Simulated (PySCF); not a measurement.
GW calculation of CHBr2

System: CHBr2, multiplicity 2, SMILES Br[CH]Br.
Method: G0W0 (TPSSh)/6-31G*, UKS (PySCF 2.14.0).

The geometry comes from this level: PBE0-D4/def2-TZVP.

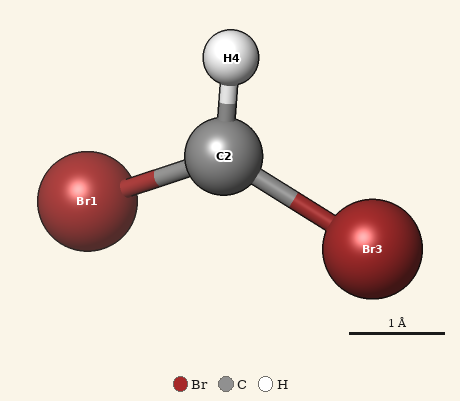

The structure as given in the input (ball-and-stick view, seen at a tilt; atoms are numbered from 1 in the order of the input). Bond lengths as drawn: Br–C 1.85 Å and C–H 1.08 Å.

**The input (calc.py)**
```python
from pyscf import gto, dft
from pyscf.gw.ugw_ac import UGWAC

mol = gto.M(
    atom='Br -1.599500 0.049200 -0.696700; C 0.060100 0.188200 0.102300; Br 0.905000 -1.305100 0.786800; H 0.689800 1.007400 -0.212900',
    basis='6-31g*',
    max_memory=1860,
    spin=1,
    verbose=3,
)

ks = dft.UKS(mol)
ks.xc = 'tpssh'
ks.conv_tol = 1e-10
ks.grids.level = 2
ks.kernel()
if not ks.converged:
    ks = ks.newton().run(ks.mo_coeff, ks.mo_occ)

energy = ks.e_tot
print('Final energy', energy)

nocc = mol.nelec[0]
orbs = list(range(max(0, nocc - 2), min(mol.nao, nocc + 2)))
mygw = UGWAC(ks)
mygw.orbs = orbs
mygw.kernel()
for s in range(2):
    print('spin', s)
    for p in orbs:
        print('%4d %12.4f %12.4f' % (p + 1, ks.mo_energy[s][p] * 27.211386, mygw.mo_energy[s][p] * 27.211386))
```

Hardware: 1 thread of Arm Neoverse V1, 24 GiB of memory available, shared host.

Launched with:
```bash
OMP_NUM_THREADS=1 python calc.py
```

**Output**
```
WARN: HOMO -0.172161510268722 >= LUMO -0.172161510268716

converged SCF energy = -5186.17017398555  <S^2> = 0.75485858  2S+1 = 2.0048527
Final energy -5186.170173985551

WARN: GW QP energies may not be sorted from min to max

spin 0
  38      -7.8304     -10.0169
  39      -5.5635      -7.5748
  40      -1.3422       1.9594
  41       0.7141       3.8492
spin 1
  38      -7.7869      -9.9587
  39      -2.5141       0.2098
  40      -0.8541       2.5919
  41       1.1021       4.0373
```

**Results in brief**

| quantity | value |
| --- | --- |
| outcome | converged |
| total energy | −5186.170174 hartree |
| basis functions | 80 |
| ⟨S²⟩ | 0.755 |
| dipole moment | 0.87 D |
| wall time | 20 s |
| peak memory | 0.36 GiB |
